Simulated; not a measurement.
**Run report: HfNH₅O₃, molecular dynamics (part 1 of 4)**

HfNH₅O₃, computed with RKS PBE0-D4/def2-SVP.

It belongs to a series of runs on one base structure; here: dynamics from the start. Figures and captions count atoms from 1; the log counts them from 0 in places.

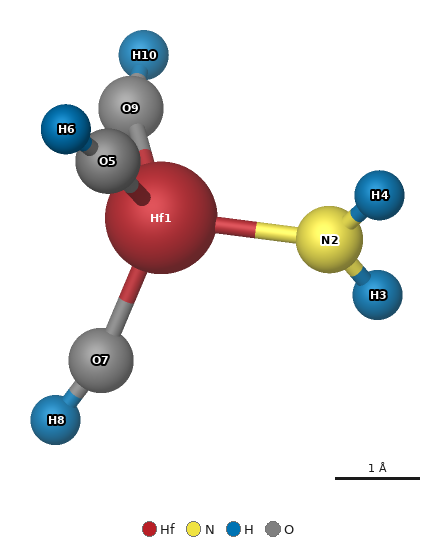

**Figure 1.** The structure as given in the input (ball-and-stick view, seen at an oblique angle; atoms are numbered from 1 in the order of the input). Sticks mark near contacts. Bond lengths as drawn: Hf–N 2.04 Å, Hf–O 1.94 Å, H–N 1.02 Å and H–O 0.95 Å.

### Input
```yaml
crystal:
  periodic: [false, false, false]
  atoms:
    - { symbol: Hf, position_ang: [-0.104931, -0.155789, 0.111267] }
    - { symbol: "N", position_ang: [0.004661, 0.069848, 2.138902] }
    - { symbol: H, position_ang: [-0.68906, 0.517072, 2.733045] }
    - { symbol: H, position_ang: [0.761945, -0.264245, 2.729871] }
    - { symbol: O, position_ang: [1.721585, -0.243928, -0.522692] }
    - { symbol: H, position_ang: [2.521073, -0.362406, -1.029152] }
    - { symbol: O, position_ang: [-1.159033, 1.326172, -0.55266] }
    - { symbol: H, position_ang: [-1.681694, 1.92814, -1.076245] }
    - { symbol: O, position_ang: [-1.004497, -1.816944, -0.329583] }
    - { symbol: H, position_ang: [-1.462049, -2.646419, -0.215253] }
basis:
  gaussian: { orbitals: def2-SVP }
hamiltonian:
  xc: pbe0
  dispersion: d4
md:
  timestep: 0.5
  n_steps: 150
  ensemble: nvt_nose_hoover
  temperature: 1000.0
  initial_velocities: maxwell_boltzmann
  seed: 901939
  nose_hoover: { tau: 100.0, chain_length: 1 }
```

Machine: 2 threads of Arm Neoverse V1, 24 GiB of memory available, shared host.

Launch command:
```bash
dft run input.yaml --threads 2 --pin off --max-ram 3072MiB --backend cpu --events-out ev --progress --plain --runs-dir out
```

### Log
```
Engine: dft, aarch64-unknown-linux-gnu
Functional definition: PBE0
  parameter a = 0.25
  parameter kappa = 0.804
  parameter beta = 0.06672455060314922
  exchange = (1 - a)*pbe_x(kappa = kappa, mu = beta*pi^2/3) + a*exact_x
  correlation = pbe_c(beta = beta)
1190 factors; integrals over basis functions are off by at most 2.7e-4 eV
mean field evaluation 1: about -8992.4253 eV, gradient 1.0e2 eV
mean field evaluation 2: about -8950.7106 eV, gradient 1.7e2 eV
mean field evaluation 4: about -9010.8567 eV, gradient 5.5e0 eV
mean field evaluation 8: about -9010.9666 eV, gradient 2.3e-1 eV
mean field evaluation 16: about -9010.9668 eV, gradient 2.9e-5 eV
mean field -9010.96678136 eV, -331.1469213624 hartree, gradient 2.9e-5 eV, S^2 0.000000; 0 other end points of the search recorded, 0 dependent functions left out
the calculation of the forces begins
reference -9010.96684353 eV, -331.1469236471 hartree; 24, 24 occupied and 89, 89 virtual orbitals, 1190 factors
md step     0: t =     0.00 fs  T =  1000.0 K  F+E_penalty+E_count = -9011.11236708 eV  E_kin = 1.034080 eV  conserved = -9010.07828709 eV  (28 SCF iters)
these checks for a lower state are left out or cut short: starts, cluster_reference, orbital_swaps, neighbouring_geometries, increment
1190 factors; integrals over basis functions are off by at most 2.8e-4 eV
mean field -9010.95690885 eV, -331.1465585543 hartree, gradient 1.2e-5 eV, S^2 0.000000; 0 other end points of the search recorded, 0 dependent functions left out
the calculation of the forces begins
reference -9010.95697101 eV, -331.1465608385 hartree; 24, 24 occupied and 89, 89 virtual orbitals, 1190 factors
md step     1: t =     0.50 fs  T =   990.6 K  F+E_penalty+E_count = -9011.10226515 eV  E_kin = 1.024384 eV  conserved = -9010.07788156 eV  (31 SCF iters, 3 dispersion substeps)
[... from here on the SCF iterations and repeated set-up lines of each step are left out, up to the last step ...]
md step     2: t =     1.00 fs  T =   967.6 K  F+E_penalty+E_count = -9011.07766880 eV  E_kin = 1.000586 eV  conserved = -9010.07708370 eV  (31 SCF iters, 3 dispersion substeps)
md step     3: t =     1.50 fs  T =   942.2 K  F+E_penalty+E_count = -9011.05066645 eV  E_kin = 0.974328 eV  conserved = -9010.07634129 eV  (31 SCF iters, 3 dispersion substeps)
md step     4: t =     2.00 fs  T =   925.2 K  F+E_penalty+E_count = -9011.03273131 eV  E_kin = 0.956709 eV  conserved = -9010.07603038 eV  (30 SCF iters, 3 dispersion substeps)
md step     5: t =     2.50 fs  T =   921.3 K  F+E_penalty+E_count = -9011.02890897 eV  E_kin = 0.952665 eV  conserved = -9010.07625971 eV  (30 SCF iters, 3 dispersion substeps)
md step     6: t =     3.00 fs  T =   927.6 K  F+E_penalty+E_count = -9011.03601757 eV  E_kin = 0.959193 eV  conserved = -9010.07685318 eV  (31 SCF iters, 3 dispersion substeps)
md step     7: t =     3.50 fs  T =   935.8 K  F+E_penalty+E_count = -9011.04518189 eV  E_kin = 0.967719 eV  conserved = -9010.07750722 eV  (31 SCF iters, 3 dispersion substeps)
md step     8: t =     4.00 fs  T =   936.7 K  F+E_penalty+E_count = -9011.04648146 eV  E_kin = 0.968597 eV  conserved = -9010.07794666 eV  (31 SCF iters, 3 dispersion substeps)
md step     9: t =     4.50 fs  T =   924.0 K  F+E_penalty+E_count = -9011.03334831 eV  E_kin = 0.955456 eV  conserved = -9010.07797659 eV  (31 SCF iters, 3 dispersion substeps)
md step    10: t =     5.00 fs  T =   897.7 K  F+E_penalty+E_count = -9011.00568027 eV  E_kin = 0.928273 eV  conserved = -9010.07751649 eV  (31 SCF iters, 3 dispersion substeps)
md step    11: t =     5.50 fs  T =   864.9 K  F+E_penalty+E_count = -9010.97091067 eV  E_kin = 0.894335 eV  conserved = -9010.07671385 eV  (31 SCF iters, 3 dispersion substeps)
md step    12: t =     6.00 fs  T =   837.1 K  F+E_penalty+E_count = -9010.94142036 eV  E_kin = 0.865580 eV  conserved = -9010.07601282 eV  (31 SCF iters, 3 dispersion substeps)
md step    13: t =     6.50 fs  T =   823.9 K  F+E_penalty+E_count = -9010.92768488 eV  E_kin = 0.851979 eV  conserved = -9010.07591832 eV  (31 SCF iters, 3 dispersion substeps)
md step    14: t =     7.00 fs  T =   826.4 K  F+E_penalty+E_count = -9010.93086723 eV  E_kin = 0.854585 eV  conserved = -9010.07654141 eV  (31 SCF iters, 3 dispersion substeps)
md step    15: t =     7.50 fs  T =   835.7 K  F+E_penalty+E_count = -9010.94129509 eV  E_kin = 0.864155 eV  conserved = -9010.07745483 eV  (31 SCF iters, 3 dispersion substeps)
md step    16: t =     8.00 fs  T =   838.5 K  F+E_penalty+E_count = -9010.94478579 eV  E_kin = 0.867096 eV  conserved = -9010.07806688 eV  (31 SCF iters, 3 dispersion substeps)
md step    17: t =     8.50 fs  T =   825.8 K  F+E_penalty+E_count = -9010.93155918 eV  E_kin = 0.853946 eV  conserved = -9010.07805909 eV  (31 SCF iters, 3 dispersion substeps)
md step    18: t =     9.00 fs  T =   797.2 K  F+E_penalty+E_count = -9010.90130393 eV  E_kin = 0.824325 eV  conserved = -9010.07750013 eV  (29 SCF iters, 3 dispersion substeps)
md step    19: t =     9.50 fs  T =   760.3 K  F+E_penalty+E_count = -9010.86234148 eV  E_kin = 0.786220 eV  conserved = -9010.07672239 eV  (31 SCF iters, 3 dispersion substeps)
md step    20: t =    10.00 fs  T =   726.4 K  F+E_penalty+E_count = -9010.82657527 eV  E_kin = 0.751131 eV  conserved = -9010.07613036 eV  (31 SCF iters, 3 dispersion substeps)
md step    21: t =    10.50 fs  T =   704.0 K  F+E_penalty+E_count = -9010.80323692 eV  E_kin = 0.728016 eV  conserved = -9010.07599993 eV  (31 SCF iters, 3 dispersion substeps)
md step    22: t =    11.00 fs  T =   695.4 K  F+E_penalty+E_count = -9010.79456702 eV  E_kin = 0.719098 eV  conserved = -9010.07634871 eV  (31 SCF iters, 3 dispersion substeps)
md step    23: t =    11.50 fs  T =   695.7 K  F+E_penalty+E_count = -9010.79541266 eV  E_kin = 0.719434 eV  conserved = -9010.07696918 eV  (31 SCF iters, 3 dispersion substeps)
md step    24: t =    12.00 fs  T =   696.1 K  F+E_penalty+E_count = -9010.79632164 eV  E_kin = 0.719860 eV  conserved = -9010.07757443 eV  (31 SCF iters, 3 dispersion substeps)
md step    25: t =    12.50 fs  T =   687.9 K  F+E_penalty+E_count = -9010.78803526 eV  E_kin = 0.711373 eV  conserved = -9010.07790809 eV  (31 SCF iters, 3 dispersion substeps)
md step    26: t =    13.00 fs  T =   666.5 K  F+E_penalty+E_count = -9010.76561334 eV  E_kin = 0.689211 eV  conserved = -9010.07778914 eV  (31 SCF iters, 3 dispersion substeps)
md step    27: t =    13.50 fs  T =   634.0 K  F+E_penalty+E_count = -9010.73123766 eV  E_kin = 0.655578 eV  conserved = -9010.07719260 eV  (31 SCF iters, 3 dispersion substeps)
md step    28: t =    14.00 fs  T =   599.2 K  F+E_penalty+E_count = -9010.69434130 eV  E_kin = 0.619645 eV  conserved = -9010.07637905 eV  (31 SCF iters, 3 dispersion substeps)
md step    29: t =    14.50 fs  T =   573.8 K  F+E_penalty+E_count = -9010.66736435 eV  E_kin = 0.593343 eV  conserved = -9010.07585968 eV  (31 SCF iters, 3 dispersion substeps)
md step    30: t =    15.00 fs  T =   564.8 K  F+E_penalty+E_count = -9010.65804565 eV  E_kin = 0.584017 eV  conserved = -9010.07602989 eV  (31 SCF iters, 3 dispersion substeps)
md step    31: t =    15.50 fs  T =   569.7 K  F+E_penalty+E_count = -9010.66367344 eV  E_kin = 0.589067 eV  conserved = -9010.07678322 eV  (31 SCF iters, 3 dispersion substeps)
md step    32: t =    16.00 fs  T =   577.8 K  F+E_penalty+E_count = -9010.67268829 eV  E_kin = 0.597459 eV  conserved = -9010.07759632 eV  (31 SCF iters, 3 dispersion substeps)
md step    33: t =    16.50 fs  T =   577.4 K  F+E_penalty+E_count = -9010.67243753 eV  E_kin = 0.597027 eV  conserved = -9010.07798113 eV  (31 SCF iters, 3 dispersion substeps)
md step    34: t =    17.00 fs  T =   562.5 K  F+E_penalty+E_count = -9010.65666602 eV  E_kin = 0.581668 eV  conserved = -9010.07778229 eV  (31 SCF iters, 3 dispersion substeps)
md step    35: t =    17.50 fs  T =   535.7 K  F+E_penalty+E_count = -9010.62815155 eV  E_kin = 0.553994 eV  conserved = -9010.07716007 eV  (31 SCF iters, 3 dispersion substeps)
md step    36: t =    18.00 fs  T =   505.9 K  F+E_penalty+E_count = -9010.59638068 eV  E_kin = 0.523156 eV  conserved = -9010.07644727 eV  (31 SCF iters, 3 dispersion substeps)
md step    37: t =    18.50 fs  T =   483.4 K  F+E_penalty+E_count = -9010.57237567 eV  E_kin = 0.499824 eV  conserved = -9010.07599533 eV  (29 SCF iters, 3 dispersion substeps)
md step    38: t =    19.00 fs  T =   474.7 K  F+E_penalty+E_count = -9010.56319395 eV  E_kin = 0.490851 eV  conserved = -9010.07601367 eV  (31 SCF iters, 3 dispersion substeps)
md step    39: t =    19.50 fs  T =   479.7 K  F+E_penalty+E_count = -9010.56863751 eV  E_kin = 0.496079 eV  conserved = -9010.07646882 eV  (31 SCF iters, 3 dispersion substeps)
md step    40: t =    20.00 fs  T =   492.0 K  F+E_penalty+E_count = -9010.58169611 eV  E_kin = 0.508733 eV  conserved = -9010.07712900 eV  (31 SCF iters, 3 dispersion substeps)
md step    41: t =    20.50 fs  T =   501.8 K  F+E_penalty+E_count = -9010.59211023 eV  E_kin = 0.518852 eV  conserved = -9010.07769958 eV  (31 SCF iters, 3 dispersion substeps)
md step    42: t =    21.00 fs  T =   500.8 K  F+E_penalty+E_count = -9010.59105145 eV  E_kin = 0.517859 eV  conserved = -9010.07792506 eV  (31 SCF iters, 3 dispersion substeps)
md step    43: t =    21.50 fs  T =   486.0 K  F+E_penalty+E_count = -9010.57522072 eV  E_kin = 0.502598 eV  conserved = -9010.07765360 eV  (31 SCF iters, 3 dispersion substeps)
md step    44: t =    22.00 fs  T =   461.8 K  F+E_penalty+E_count = -9010.54911830 eV  E_kin = 0.477501 eV  conserved = -9010.07694841 eV  (31 SCF iters, 3 dispersion substeps)
md step    45: t =    22.50 fs  T =   438.3 K  F+E_penalty+E_count = -9010.52378154 eV  E_kin = 0.453226 eV  conserved = -9010.07618354 eV  (31 SCF iters, 3 dispersion substeps)
md step    46: t =    23.00 fs  T =   426.4 K  F+E_penalty+E_count = -9010.51089975 eV  E_kin = 0.440943 eV  conserved = -9010.07588265 eV  (31 SCF iters, 3 dispersion substeps)
md step    47: t =    23.50 fs  T =   430.3 K  F+E_penalty+E_count = -9010.51500738 eV  E_kin = 0.444958 eV  conserved = -9010.07628360 eV  (31 SCF iters, 3 dispersion substeps)
md step    48: t =    24.00 fs  T =   444.3 K  F+E_penalty+E_count = -9010.53002388 eV  E_kin = 0.459490 eV  conserved = -9010.07709538 eV  (31 SCF iters, 3 dispersion substeps)
md step    49: t =    24.50 fs  T =   457.1 K  F+E_penalty+E_count = -9010.54351419 eV  E_kin = 0.472653 eV  conserved = -9010.07777283 eV  (32 SCF iters, 3 dispersion substeps)
md step    50: t =    25.00 fs  T =   458.5 K  F+E_penalty+E_count = -9010.54484467 eV  E_kin = 0.474172 eV  conserved = -9010.07795284 eV  (32 SCF iters, 3 dispersion substeps)
md step    51: t =    25.50 fs  T =   445.8 K  F+E_penalty+E_count = -9010.53090813 eV  E_kin = 0.460957 eV  conserved = -9010.07760788 eV  (32 SCF iters, 3 dispersion substeps)
md step    52: t =    26.00 fs  T =   423.5 K  F+E_penalty+E_count = -9010.50680939 eV  E_kin = 0.437891 eV  conserved = -9010.07695030 eV  (32 SCF iters, 3 dispersion substeps)
md step    53: t =    26.50 fs  T =   401.1 K  F+E_penalty+E_count = -9010.48264738 eV  E_kin = 0.414743 eV  conserved = -9010.07630291 eV  (32 SCF iters, 3 dispersion substeps)
md step    54: t =    27.00 fs  T =   388.0 K  F+E_penalty+E_count = -9010.46842606 eV  E_kin = 0.401208 eV  conserved = -9010.07598053 eV  (32 SCF iters, 3 dispersion substeps)
md step    55: t =    27.50 fs  T =   388.9 K  F+E_penalty+E_count = -9010.46912825 eV  E_kin = 0.402115 eV  conserved = -9010.07614658 eV  (32 SCF iters, 3 dispersion substeps)
md step    56: t =    28.00 fs  T =   401.3 K  F+E_penalty+E_count = -9010.48219135 eV  E_kin = 0.414995 eV  conserved = -9010.07671908 eV  (29 SCF iters, 3 dispersion substeps)
md step    57: t =    28.50 fs  T =   417.1 K  F+E_penalty+E_count = -9010.49877073 eV  E_kin = 0.431290 eV  conserved = -9010.07742011 eV  (32 SCF iters, 3 dispersion substeps)
md step    58: t =    29.00 fs  T =   426.0 K  F+E_penalty+E_count = -9010.50805830 eV  E_kin = 0.440517 eV  conserved = -9010.07792141 eV  (33 SCF iters, 3 dispersion substeps)
md step    59: t =    29.50 fs  T =   421.0 K  F+E_penalty+E_count = -9010.50246824 eV  E_kin = 0.435338 eV  conserved = -9010.07796704 eV  (32 SCF iters, 3 dispersion substeps)
md step    60: t =    30.00 fs  T =   401.8 K  F+E_penalty+E_count = -9010.48165442 eV  E_kin = 0.415474 eV  conserved = -9010.07747160 eV  (32 SCF iters, 3 dispersion substeps)
md step    61: t =    30.50 fs  T =   375.9 K  F+E_penalty+E_count = -9010.45364874 eV  E_kin = 0.388744 eV  conserved = -9010.07663894 eV  (32 SCF iters, 3 dispersion substeps)
md step    62: t =    31.00 fs  T =   355.5 K  F+E_penalty+E_count = -9010.43143325 eV  E_kin = 0.367627 eV  conserved = -9010.07596838 eV  (31 SCF iters, 3 dispersion substeps)
md step    63: t =    31.50 fs  T =   350.0 K  F+E_penalty+E_count = -9010.42526591 eV  E_kin = 0.361911 eV  conserved = -9010.07594070 eV  (32 SCF iters, 3 dispersion substeps)
md step    64: t =    32.00 fs  T =   359.8 K  F+E_penalty+E_count = -9010.43556861 eV  E_kin = 0.372014 eV  conserved = -9010.07657936 eV  (32 SCF iters, 3 dispersion substeps)
md step    65: t =    32.50 fs  T =   375.8 K  F+E_penalty+E_count = -9010.45257563 eV  E_kin = 0.388646 eV  conserved = -9010.07742128 eV  (32 SCF iters, 3 dispersion substeps)
md step    66: t =    33.00 fs  T =   386.0 K  F+E_penalty+E_count = -9010.46314936 eV  E_kin = 0.399195 eV  conserved = -9010.07794238 eV  (32 SCF iters, 3 dispersion substeps)
md step    67: t =    33.50 fs  T =   382.3 K  F+E_penalty+E_count = -9010.45877383 eV  E_kin = 0.395361 eV  conserved = -9010.07791312 eV  (32 SCF iters, 3 dispersion substeps)
md step    68: t =    34.00 fs  T =   364.6 K  F+E_penalty+E_count = -9010.43938059 eV  E_kin = 0.376978 eV  conserved = -9010.07741267 eV  (32 SCF iters, 3 dispersion substeps)
md step    69: t =    34.50 fs  T =   339.6 K  F+E_penalty+E_count = -9010.41237069 eV  E_kin = 0.351178 eV  conserved = -9010.07669571 eV  (32 SCF iters, 3 dispersion substeps)
md step    70: t =    35.00 fs  T =   317.7 K  F+E_penalty+E_count = -9010.38866257 eV  E_kin = 0.328546 eV  conserved = -9010.07609000 eV  (32 SCF iters, 3 dispersion substeps)
md step    71: t =    35.50 fs  T =   307.6 K  F+E_penalty+E_count = -9010.37750895 eV  E_kin = 0.318048 eV  conserved = -9010.07589348 eV  (32 SCF iters, 3 dispersion substeps)
md step    72: t =    36.00 fs  T =   311.9 K  F+E_penalty+E_count = -9010.38189155 eV  E_kin = 0.322567 eV  conserved = -9010.07622293 eV  (32 SCF iters, 3 dispersion substeps)
md step    73: t =    36.50 fs  T =   326.1 K  F+E_penalty+E_count = -9010.39678021 eV  E_kin = 0.337247 eV  conserved = -9010.07692275 eV  (32 SCF iters, 3 dispersion substeps)
md step    74: t =    37.00 fs  T =   340.2 K  F+E_penalty+E_count = -9010.41154655 eV  E_kin = 0.351820 eV  conserved = -9010.07764095 eV  (32 SCF iters, 3 dispersion substeps)
md step    75: t =    37.50 fs  T =   344.1 K  F+E_penalty+E_count = -9010.41540006 eV  E_kin = 0.355857 eV  conserved = -9010.07800713 eV  (29 SCF iters, 3 dispersion substeps)
md step    76: t =    38.00 fs  T =   333.0 K  F+E_penalty+E_count = -9010.40315283 eV  E_kin = 0.344384 eV  conserved = -9010.07778891 eV  (32 SCF iters, 3 dispersion substeps)
md step    77: t =    38.50 fs  T =   310.7 K  F+E_penalty+E_count = -9010.37872993 eV  E_kin = 0.321263 eV  conserved = -9010.07702671 eV  (32 SCF iters, 3 dispersion substeps)
md step    78: t =    39.00 fs  T =   288.4 K  F+E_penalty+E_count = -9010.35427987 eV  E_kin = 0.298234 eV  conserved = -9010.07611827 eV  (32 SCF iters, 3 dispersion substeps)
md step    79: t =    39.50 fs  T =   279.3 K  F+E_penalty+E_count = -9010.34386944 eV  E_kin = 0.288778 eV  conserved = -9010.07566109 eV  (32 SCF iters, 3 dispersion substeps)
md step    80: t =    40.00 fs  T =   289.7 K  F+E_penalty+E_count = -9010.35449045 eV  E_kin = 0.299578 eV  conserved = -9010.07598994 eV  (32 SCF iters, 3 dispersion substeps)
md step    81: t =    40.50 fs  T =   315.2 K  F+E_penalty+E_count = -9010.38113051 eV  E_kin = 0.325901 eV  conserved = -9010.07685824 eV  (32 SCF iters, 3 dispersion substeps)
md step    82: t =    41.00 fs  T =   343.2 K  F+E_penalty+E_count = -9010.41035857 eV  E_kin = 0.354919 eV  conserved = -9010.07768001 eV  (32 SCF iters, 3 dispersion substeps)
md step    83: t =    41.50 fs  T =   361.6 K  F+E_penalty+E_count = -9010.42906770 eV  E_kin = 0.373959 eV  conserved = -9010.07801669 eV  (32 SCF iters, 3 dispersion substeps)
md step    84: t =    42.00 fs  T =   364.8 K  F+E_penalty+E_count = -9010.43137957 eV  E_kin = 0.377206 eV  conserved = -9010.07778051 eV  (32 SCF iters, 3 dispersion substeps)
md step    85: t =    42.50 fs  T =   355.4 K  F+E_penalty+E_count = -9010.42037015 eV  E_kin = 0.367543 eV  conserved = -9010.07713923 eV  (32 SCF iters, 3 dispersion substeps)
md step    86: t =    43.00 fs  T =   342.6 K  F+E_penalty+E_count = -9010.40562356 eV  E_kin = 0.354239 eV  conserved = -9010.07639232 eV  (31 SCF iters, 3 dispersion substeps)
```

The PBE0-D4/def2-SVP dynamics run behind this (10 atoms in its input) took 9.3 min (wall time) on 2 threads of Arm Neoverse V1. The machine was shared, and the program was a development build.
